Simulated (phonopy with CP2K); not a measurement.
# Vibrational modes of Zr₂CF₂

A single layer of Zr₂CF₂ with a hexagonal cell, 4.9 Å from its lowest to its highest nuclei, a = 3.300 Å in the plane. Drawn are three of the zone-centre modes. The arrows give direction and relative size of each atom's displacement. Modes computed with LDA in CP2K and phonopy by finite displacements in a 1 × 1 × 1 supercell.

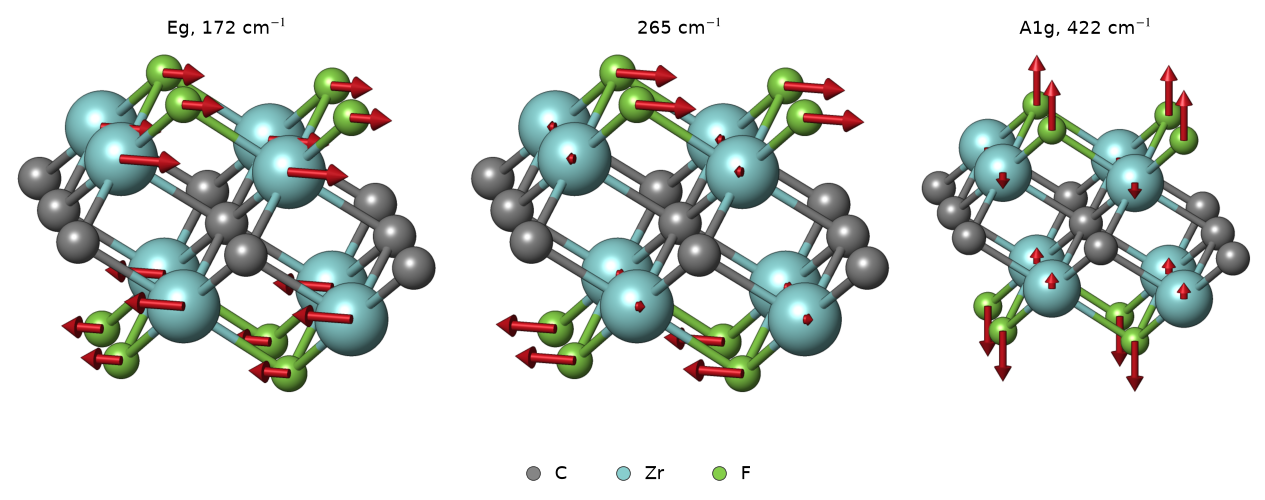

The Eg mode at 172 cm⁻¹ is twofold, so the motion can also point elsewhere; in it only Zr and F atoms move. The mode at 265 cm⁻¹ is twofold, so the motion can also point elsewhere; in it the C atom stays at rest and the Zr atoms and the F atoms move. The A1g mode at 422 cm⁻¹: only Zr and F atoms move.

Run time: 6.6 min on 4 threads of Arm Neoverse V1, shared host (CP2K, forces on displaced supercells, LDA, Zr2CF2, 5 atoms, k-mesh 12×12×1, basis DZVP-MOLOPT-SR-GTH, supercell 1×1×1).
